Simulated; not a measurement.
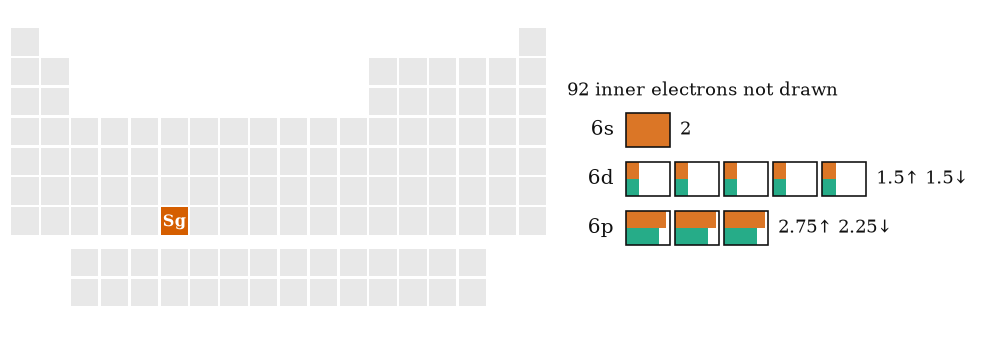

Figure 1. Left, the place of seaborgium in the periodic table; right, the outer shells as the input fills them: a box for each of the 2l + 1 orbitals, shaded by the share of the shell that is filled, up spin in the upper half and down spin in the lower, with the electron count at the right.

**Run report: Sg⁴⁺, atomic calculation**

The Sg⁴⁺ ion in the configuration [Xe] 4f14 5d10 5f14 6s2 6p5 6d3 (6p: 2.75 up, 2.25 down, 6d: 1.5 up, 1.5 down). Computed at this level: scalar-relativistic Kohn-Sham, PBEsol, spin-polarised, spherical densities, finite nucleus (the in-house radial solver).

**The program's output**
```
1s      1   1.0000       -6089.15039976
2s      1   1.0000       -1208.28794934
2p      1   3.0000        -942.38419052
3s      1   1.0000        -319.70519444
3p      1   3.0000        -248.10383889
3d      1   5.0000        -199.31787359
4s      1   1.0000         -89.34776500
4p      1   3.0000         -66.11318834
4d      1   5.0000         -47.52615105
4f      1   7.0000         -29.47340749
5s      1   1.0000         -22.88912042
5p      1   3.0000         -15.28588240
5d      1   5.0000          -8.71723584
5f      1   7.0000          -2.70072544
6s      1   1.0000          -4.92994354
6d      1   1.5000          -1.53272085
6p      1   2.7500          -3.04170485
1s      2   1.0000       -6089.14914506
2s      2   1.0000       -1208.28723435
2p      2   3.0000        -942.38320067
3s      2   1.0000        -319.70451544
3p      2   3.0000        -248.10313151
3d      2   5.0000        -199.31717509
4s      2   1.0000         -89.34669658
4p      2   3.0000         -66.11206614
4d      2   5.0000         -47.52495801
4f      2   7.0000         -29.47228227
5s      2   1.0000         -22.88692042
5p      2   3.0000         -15.28385075
5d      2   5.0000          -8.71440877
5f      2   7.0000          -2.69424156
6s      2   1.0000          -4.91761867
6d      2   1.5000          -1.52218017
6p      2   2.2500          -3.02736491
Etot -40440.648503675126
Ekin 51224.72713346813
Encl -105568.34208727002
Eh 14506.714634009746
Exc -603.7481838829742
err 1.543576830356597e-08
it 15
```

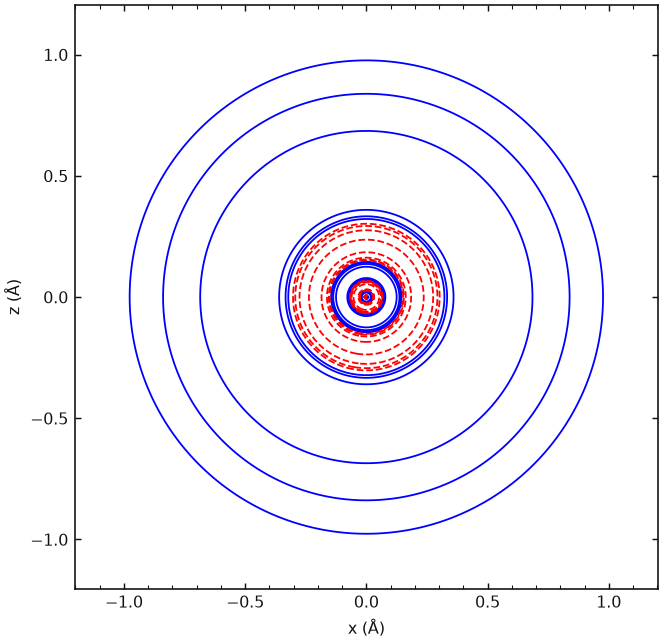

Figure 2. One occupied orbital of down spin is shown. In the xz plane through the nucleus, contours of ψ are drawn, solid for positive and dashed for negative values, each about twice the one before. (1 bohr = 0.529 Å.) The radial function comes from the spherical calculation and is multiplied by a real spherical harmonic; the overall sign is chosen so that the largest lobe of P(r) is positive; at the scalar-relativistic level it is the large component. It is 6s of down spin. It has no angular node and 5 radial nodes, at r = 0.0116, 0.0497, 0.129, 0.280 and 0.589 bohr; only the outer 3 can be made out at this scale. The outermost maximum of P² lies at 0.995 bohr, ⟨r⟩ = 1.07 bohr, 90 % of the charge lies within 1.52 bohr, and the eigenvalue is −133.8 eV, with 1 electron in the shell for this spin.

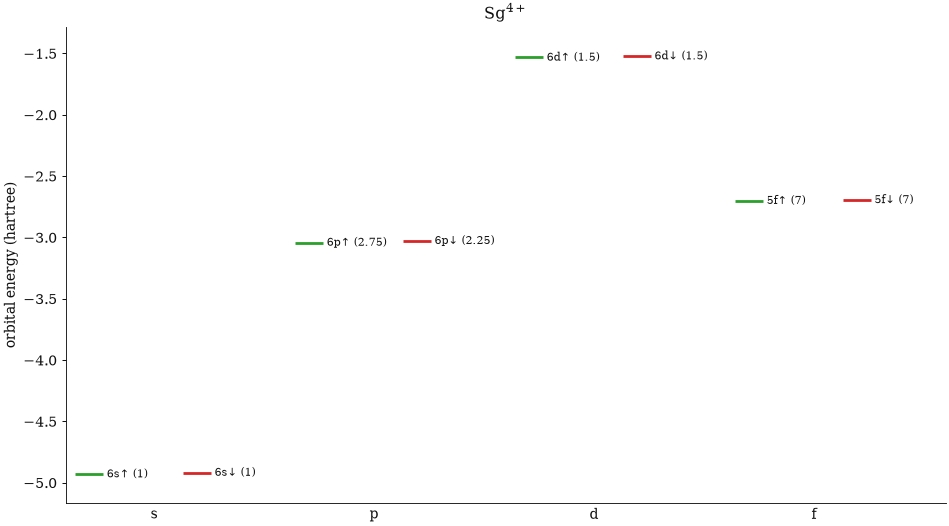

Figure 3. The outer levels are drawn (occupations in brackets, up spins at the left of each column and down spins at the right). The highest occupied level is 6d down at −1.52 hartree. The highest 6 occupied levels, from the top down, are 6d down (−1.52 hartree), 6d up (−1.53 hartree), 5f down (−2.69 hartree), 5f up (−2.70 hartree), 6p down (−3.03 hartree), 6p up (−3.04 hartree). The largest exchange splitting (down less up) among the shells drawn in both spins is that of 6p, 0.0143 hartree. The open 6p shell lies under a filled one.

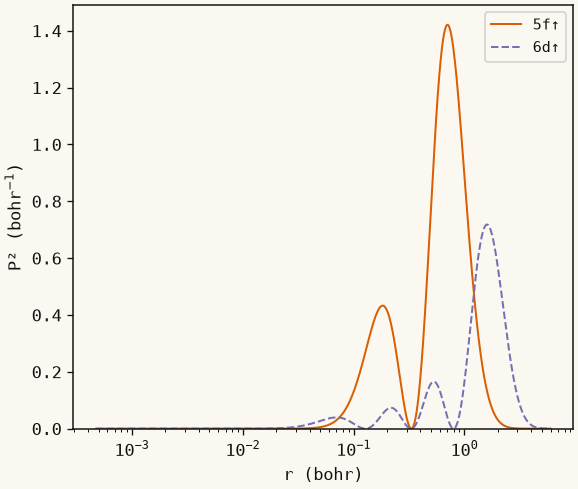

Figure 4. The radial probability densities P² of 6d up and 5f up. 5f up: outer maximum at 0.703 bohr, ⟨r⟩ = 0.854 bohr, 1 node, eigenvalue −73.5 eV; 6d up: outer maximum at 1.60 bohr, ⟨r⟩ = 1.85 bohr, 3 nodes, eigenvalue −41.7 eV.

**Input file**
```
Z 106
configuration [Hg] 5f14 6d1.5 6d1.5 6p2.75 6p2.25
relativity scalar-relativistic
functional pbe_sol,pbe_sol
spin polarised
nucleus finite rms 5.9666 fm
c 137.035999084
```

Energies in input and log are in hartree, lengths in bohr (the nuclear radius in fm).

**Results in brief**

| quantity | value |
| --- | --- |
| outcome | converged |
| total energy | −40440.6485 hartree |
| kinetic energy | 51224.7271 hartree |
| electron–nucleus energy | −105568.3421 hartree |
| Hartree energy | 14506.7146 hartree |
| exchange–correlation energy | −603.748184 hartree |
| radius at density 0.001 e/bohr³ | 3.44 bohr |
| SCF iterations | 15 |
| hardware | 1 CPU thread, shared host |

The run behind this took 0.47 s on one thread (processor not recorded).
